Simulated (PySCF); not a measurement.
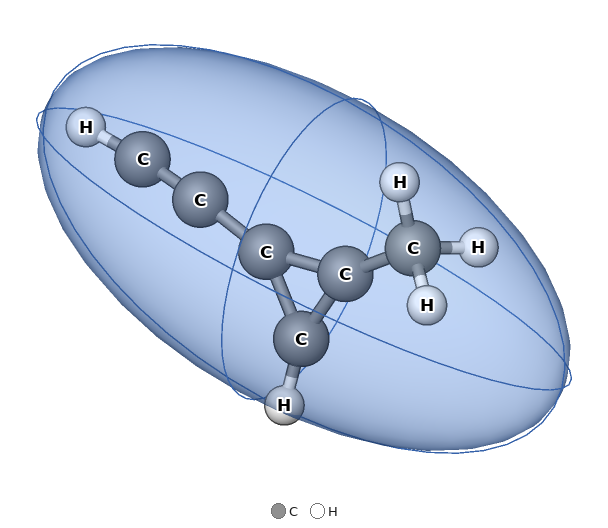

The ellipsoid shows the static dipole polarisability: its half-axes are proportional to the principal values. The species has charge +1 and is a spin singlet. Geometry: a frame of a GFN2-xTB molecular-dynamics simulation, not a minimum. Computed with PBE0/def2-SVPD (PySCF 2.14.0).

How large and how anisotropic is the polarisability?

Principal values 36.7, 50.8, 102.2 bohr³; mean 63.2 bohr³ (9.37 Å³); anisotropy 59.7 bohr³, so the longest axis is 2.78 times the shortest.

The TDDFT PBE0/def2-SVPD run behind this (11 atoms in its input) took 8.4 s of wall time on one thread (processor not recorded).
